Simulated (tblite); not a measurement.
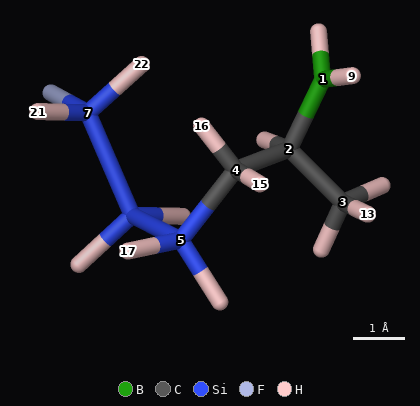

The structure as given in the input (stick view, seen at a tilt; atoms are numbered from 1 in the order of the input).

**Geometry relaxation of C₃H₁₄BFSi₃ (part 1 of 2)**

C₃H₁₄BFSi₃, computed with GFN2-xTB geometry optimisation, gas phase (tblite 0.8.0).

It belongs to a series of runs on one base structure; here: H on C replaced by BH2.

Input:
```
{"job": {"kind": "relax", "xc": "GFN2-xTB", "basis": "xTB"}, "charge": 0, "multiplicity": 1}
B     -2.124100    -1.503000     0.523400
C     -1.356500    -0.253400    -0.123500
C     -2.351700     0.810100    -0.544500
C     -0.326400     0.293900     0.891400
Si     0.879000     1.520800     0.159100
Si     1.925400     0.623300    -1.605200
Si     2.682600    -1.394700    -1.034000
F      3.475900    -2.094100    -2.341600
H     -2.777800    -1.359200     1.501800
H     -2.058300    -2.569700     0.030900
H     -0.824000    -0.637600    -1.015300
H     -1.851900     1.628000    -1.093300
H     -2.889400     1.247000     0.342800
H     -3.112300     0.378000    -1.240400
H     -0.846200     0.779400     1.758200
H      0.288800    -0.547200     1.310700
H      1.881400     1.878100     1.172900
H      0.177400     2.741000    -0.260900
H      0.981500     0.491500    -2.711900
H      3.058100     1.485500    -1.998800
H      3.614800    -1.261900     0.100300
H      1.543200    -2.236400    -0.628300
```

The first line tells a small driver script what to run in tblite; the rest is the geometry in Å.

Hardware: 1 CPU thread, shared host.

Run as:
```bash
OMP_NUM_THREADS=1 python <driver script> task.json out
```

Output:
```
step      E/eV     max force
  0    -672.74735    1.649
  1    -672.90987    0.912
  2    -672.97171    0.560
  3    -673.00345    0.619
  4    -673.06603    0.428
  5    -673.09307    0.380
  6    -673.13237    0.424
  7    -673.15177    0.363
  8    -673.16517    0.239
  9    -673.17170    0.171
 10    -673.17769    0.223
 11    -673.18265    0.196
 12    -673.18597    0.111
 13    -673.18811    0.105
 14    -673.18984    0.111
 15    -673.19133    0.119
 16    -673.19239    0.087
 17    -673.19310    0.070
 18    -673.19381    0.070
 19    -673.19476    0.096
 20    -673.19595    0.130
 21    -673.19709    0.111
 22    -673.19799    0.067
 23    -673.19881    0.061
 24    -673.19975    0.076
 25    -673.20080    0.100
 26    -673.20172    0.075
 27    -673.20243    0.058
 28    -673.20320    0.069
 29    -673.20441    0.097
 30    -673.20622    0.107
 31    -673.20836    0.100
 32    -673.21047    0.109
 33    -673.21262    0.097
 34    -673.21491    0.123
 35    -673.21768    0.143
 36    -673.22080    0.119
 37    -673.22389    0.110
 38    -673.22690    0.147
 39    -673.23007    0.156
 40    -673.22929    0.322
 41    -673.23460    0.185
 42    -673.23610    0.119
 43    -673.23896    0.091
 44    -673.24021    0.109
 45    -673.24329    0.118
 46    -673.24489    0.098
 47    -673.24641    0.073
 48    -673.24766    0.086
 49    -673.24893    0.081
 50    -673.24993    0.072
 51    -673.25069    0.065
 52    -673.25134    0.067
 53    -673.25206    0.064
 54    -673.25279    0.063
 55    -673.25344    0.060
 56    -673.25400    0.059
 57    -673.25442    0.051
 58    -673.25476    0.039
 59    -673.25504    0.037
 60    -673.25526    0.040
 61    -673.25546    0.036
 62    -673.25569    0.042
 63    -673.25593    0.045
 64    -673.25615    0.030
 65    -673.25631    0.025
 66    -673.25645    0.027
 67    -673.25662    0.035
 68    -673.25680    0.035
 69    -673.25694    0.026
 70    -673.25706    0.029
 71    -673.25720    0.031
 72    -673.25738    0.041
 73    -673.25758    0.035
 74    -673.25772    0.021
 75    -673.25779    0.022
 76    -673.25786    0.020
 77    -673.25795    0.027
 78    -673.25807    0.034
 79    -673.25819    0.033
 80    -673.25830    0.031
 81    -673.25842    0.032
 82    -673.25856    0.037
 83    -673.25871    0.034
 84    -673.25885    0.030
 85    -673.25899    0.030
 86    -673.25917    0.040
 87    -673.25942    0.054
 88    -673.25970    0.049
 89    -673.25993    0.036
 90    -673.26016    0.036
 91    -673.26047    0.050
 92    -673.26095    0.077
 93    -673.26156    0.074
 94    -673.26214    0.050
 95    -673.26265    0.054
 96    -673.26322    0.079
 97    -673.26398    0.111
 98    -673.26485    0.099
 99    -673.26553    0.070
100    -673.26599    0.044
101    -673.26633    0.058
102    -673.26661    0.083
103    -673.26689    0.053
104    -673.26722    0.032
105    -673.26740    0.038
106    -673.26769    0.046
107    -673.26788    0.029
108    -673.26801    0.021
109    -673.26810    0.023
110    -673.26821    0.029
111    -673.26831    0.020
112    -673.26837    0.019
113    -673.26842    0.019
114    -673.26847    0.018
115    -673.26852    0.017
116    -673.26857    0.012
117    -673.26860    0.014
118    -673.26862    0.014
119    -673.26865    0.014
120    -673.26868    0.014
121    -673.26872    0.016
122    -673.26875    0.010
```

Trajectory as extended XYZ (Å, eV, eV/Å), 10 of the 123 frames kept, from step=0 to step=122:
```
22
Properties=species:S:1:pos:R:3:forces:R:3 step=0 energy=-672.74735
B    -2.1241   -1.5030    0.5234   -0.1100   0.1590   0.2430
C    -1.3565   -0.2534   -0.1235    0.0530  -1.0460   0.3900
C    -2.3517    0.8101   -0.5445   -0.8320   0.6710  -0.2500
C    -0.3264    0.2939    0.8914   -0.2840  -0.4220   0.9240
Si    0.8790    1.5208    0.1591    0.0300   1.0210   0.2350
Si    1.9254    0.6233   -1.6052    0.3220   0.5100  -0.9710
Si    2.6826   -1.3947   -1.0340    0.7780  -1.2210  -0.5340
F     3.4759   -2.0941   -2.3416   -0.7200   0.4460   1.4150
H    -2.7778   -1.3592    1.5018    0.2250  -0.0100  -0.3070
H    -2.0583   -2.5697    0.0309    0.0190   0.1700   0.1060
H    -0.8240   -0.6376   -1.0153    0.0110   0.4990   0.1820
H    -1.8519    1.6280   -1.0933   -0.2220  -0.2940   0.3300
H    -2.8894    1.2470    0.3428    0.5400  -0.4550  -0.8800
H    -3.1123    0.3780   -1.2404    0.5030   0.3120   0.6140
H    -0.8462    0.7794    1.7582    0.2330  -0.6070  -0.6390
H     0.2888   -0.5472    1.3107   -0.6540   0.5170  -0.2380
H     1.8814    1.8781    1.1729   -0.1480   0.0920   0.1310
H     0.1774    2.7410   -0.2609    0.0110   0.1060   0.2230
H     0.9815    0.4915   -2.7119    0.0200   0.1470  -0.3200
H     3.0581    1.4855   -1.9988   -0.2010  -0.0060  -0.1690
H     3.6148   -1.2619    0.1003    0.0120  -0.3670  -0.3120
H     1.5432   -2.2364   -0.6283    0.4150  -0.2220  -0.1740
22
Properties=species:S:1:pos:R:3:forces:R:3 step=14 energy=-673.18984
B    -2.1141   -1.4991    0.5339   -0.0150  -0.0200   0.0320
C    -1.3573   -0.2763   -0.1159    0.0090   0.0120  -0.0140
C    -2.3507    0.8077   -0.5459   -0.0580   0.0540  -0.0350
C    -0.3552    0.3007    0.9007    0.0460   0.0330   0.0130
Si    0.8379    1.5969    0.1632    0.0550   0.0940  -0.0200
Si    1.9173    0.6553   -1.6591    0.0010   0.0250  -0.0350
Si    2.6798   -1.4250   -1.0128    0.0410  -0.0880  -0.0280
F     3.4650   -2.1755   -2.2087   -0.0030   0.0170  -0.0250
H    -2.7594   -1.3292    1.4919   -0.0270   0.0300   0.0430
H    -2.0470   -2.5704    0.0745    0.0420  -0.0450  -0.0010
H    -0.7934   -0.5753   -1.0069    0.0270  -0.0120  -0.0480
H    -1.8432    1.6160   -1.0675    0.0250   0.0180   0.0030
H    -2.8636    1.2234    0.3185    0.0070  -0.0070   0.0150
H    -3.1003    0.3922   -1.2155   -0.0230  -0.0160  -0.0240
H    -0.9018    0.7201    1.7470   -0.0100  -0.0220  -0.0150
H     0.2491   -0.5186    1.3020   -0.0140   0.0050   0.0120
H     1.7891    1.9406    1.2350   -0.0350  -0.0060   0.0070
H     0.1412    2.8571   -0.1268   -0.0400  -0.0020   0.0380
H     1.0507    0.5765   -2.8515   -0.0010  -0.0260   0.0340
H     3.0149    1.5173   -2.1401   -0.0220  -0.0370   0.0540
H     3.6843   -1.4156    0.0490   -0.0070   0.0030  -0.0030
H     1.6463   -2.3995   -0.6712    0.0010  -0.0080  -0.0050
22
Properties=species:S:1:pos:R:3:forces:R:3 step=27 energy=-673.20243
B    -2.0897   -1.4877    0.5498    0.0070  -0.0010   0.0040
C    -1.3575   -0.2668   -0.1361   -0.0200  -0.0060  -0.0170
C    -2.3535    0.8171   -0.5622   -0.0090  -0.0010  -0.0010
C    -0.3574    0.3152    0.8830   -0.0250  -0.0240  -0.0110
Si    0.8280    1.6273    0.1650   -0.0240  -0.0100   0.0240
Si    1.9065    0.6387   -1.6327    0.0080  -0.0350   0.0260
Si    2.6813   -1.4565   -1.0339    0.0050  -0.0200   0.0160
F     3.4694   -2.1688   -2.2504    0.0000   0.0210  -0.0370
H    -2.7595   -1.2936    1.4885   -0.0100   0.0080  -0.0060
H    -1.9701   -2.5783    0.1449    0.0450   0.0010   0.0280
H    -0.7963   -0.5705   -1.0287    0.0120   0.0010   0.0040
H    -1.8442    1.6321   -1.0722   -0.0110   0.0080  -0.0010
H    -2.8661    1.2166    0.3094   -0.0120   0.0320  -0.0020
H    -3.1020    0.4046   -1.2355    0.0010  -0.0040  -0.0220
H    -0.9167    0.7290    1.7230    0.0220  -0.0380   0.0260
H     0.2521   -0.5006    1.2825   -0.0270  -0.0040   0.0400
H     1.7520    1.9644    1.2589    0.0330   0.0070   0.0150
H     0.0891    2.8744   -0.0671    0.0050   0.0270  -0.0510
H     1.0403    0.5412   -2.8207   -0.0050   0.0310  -0.0220
H     3.0219    1.4847   -2.0857    0.0110   0.0270  -0.0290
H     3.6924   -1.4480    0.0192    0.0200  -0.0060   0.0220
H     1.6696   -2.4551   -0.7053   -0.0260  -0.0160  -0.0050
22
Properties=species:S:1:pos:R:3:forces:R:3 step=41 energy=-673.23460
B    -1.9979   -1.4398    0.6225   -0.0680   0.0500  -0.0470
C    -1.3955   -0.2289   -0.1775    0.0040  -0.0020   0.0090
C    -2.3762    0.8561   -0.6175    0.0010  -0.0350  -0.0040
C    -0.4158    0.3078    0.8914    0.0250  -0.0010   0.0320
Si    0.7955    1.6209    0.2143    0.0330   0.0120  -0.0280
Si    1.8996    0.5902   -1.5438   -0.0100   0.1480  -0.1100
Si    2.6817   -1.5297   -1.0702    0.0010   0.0160  -0.0200
F     3.4416   -2.0535   -2.3937    0.0420  -0.0560  -0.0170
H    -2.8342   -1.2461    1.4160   -0.0350   0.0070  -0.0080
H    -1.5764   -2.5192    0.4874    0.0940  -0.0500   0.0170
H    -0.8023   -0.5225   -1.0517   -0.0440  -0.0550  -0.0100
H    -1.8538    1.6748   -1.1126   -0.0700  -0.0110   0.0570
H    -2.9252    1.2457    0.2386    0.0590   0.0270  -0.0420
H    -3.0993    0.4410   -1.3175    0.0090   0.0110  -0.0080
H    -0.9890    0.6840    1.7386    0.0260   0.0600   0.0140
H     0.1853   -0.5248    1.2694   -0.0070  -0.0090   0.0480
H     1.6899    2.0173    1.3140   -0.0280  -0.0480   0.0290
H     0.0714    2.8562   -0.1111   -0.0070  -0.0070   0.0030
H     1.0317    0.5550   -2.7414    0.0440  -0.0090   0.0360
H     3.0236    1.4381   -1.9941   -0.0400  -0.0300   0.0300
H     3.7167   -1.6103   -0.0454    0.0500   0.0110   0.0280
H     1.7182   -2.5929   -0.8221   -0.0780  -0.0280  -0.0090
22
Properties=species:S:1:pos:R:3:forces:R:3 step=54 energy=-673.25279
B    -1.9936   -1.4353    0.6436   -0.0270  -0.0490  -0.0280
C    -1.4058   -0.2317   -0.1713    0.0380  -0.0100   0.0280
C    -2.3787    0.8552   -0.6179   -0.0050  -0.0270  -0.0070
C    -0.4224    0.3086    0.8947    0.0070   0.0160   0.0250
Si    0.8084    1.5991    0.2076   -0.0330  -0.0260   0.0240
Si    1.9163    0.6080   -1.5691    0.0110  -0.0520   0.0150
Si    2.6847   -1.5268   -1.0978   -0.0030   0.0150  -0.0250
F     3.4634   -2.0959   -2.3944   -0.0120  -0.0010   0.0100
H    -2.9106   -1.2848    1.3525   -0.0050   0.0170   0.0060
H    -1.4590   -2.4756    0.5985    0.0040   0.0010   0.0300
H    -0.8176   -0.5460   -1.0415   -0.0010   0.0130  -0.0170
H    -1.8589    1.6752   -1.1102    0.0010   0.0060   0.0140
H    -2.9274    1.2520    0.2333    0.0170   0.0090   0.0080
H    -3.0992    0.4432   -1.3201   -0.0320  -0.0160  -0.0300
H    -0.9891    0.7299    1.7257   -0.0320   0.0140  -0.0080
H     0.1544   -0.5218    1.3134    0.0070   0.0100  -0.0210
H     1.6592    1.9627    1.3509    0.0420   0.0060  -0.0090
H     0.0858    2.8343   -0.1195    0.0050   0.0250   0.0100
H     1.0547    0.5772   -2.7655   -0.0030   0.0050  -0.0160
H     3.0339    1.4660   -1.9946    0.0320   0.0220  -0.0040
H     3.7126   -1.6155   -0.0625   -0.0170   0.0060   0.0020
H     1.6786   -2.5585   -0.8620    0.0040   0.0150  -0.0070
```

Cost: the GFN2-xTB geometry optimisation behind this (22 atoms in its input) took 2.1 s of wall time on one thread of Arm Neoverse N1, with a peak memory of 0.18 GiB. The machine was shared with other jobs.
